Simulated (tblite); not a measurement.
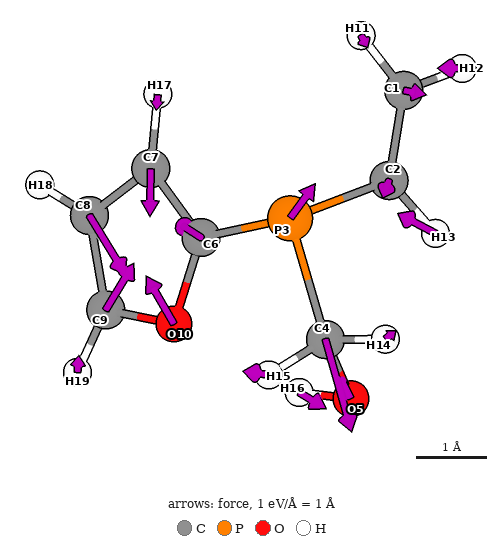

Starting geometry of C₇H₉O₂P with the computed forces as purple arrows. A ball-and-stick model, seen at a tilt.

Method: GFN2-xTB geometry optimisation, gas phase in tblite. 

Is this structure relaxed? If not, where do the atoms go?

Answer. It isn't relaxed: the largest force vector, on C4, is 1.56 eV/Å. The final displacements have little in common with the starting forces (cosine between the two patterns 0.14). H17 moves most after the best rigid fit: 0.98 Å. By element the largest moves are H 0.98 Å, O 0.57 Å, C 0.49 Å, P 0.09 Å. Near-neighbour distances that change, for instance: P3–C4 1.839 → 1.885 Å, C4–O5 1.442 → 1.399 Å, C2–P3 1.857 → 1.825 Å, C2–H13 1.107 → 1.084 Å. Bond angles that change, for instance: P3–C6–O10 124.2° → 118.4°, P3–C6–C7 125.9° → 131.4°, O5–C4–H15 106.7° → 111.8°. Among other motions, torsion angles change about P3–C6 by about 30°. The energy falls by 19.7 kJ/mol in 150 geometry steps.
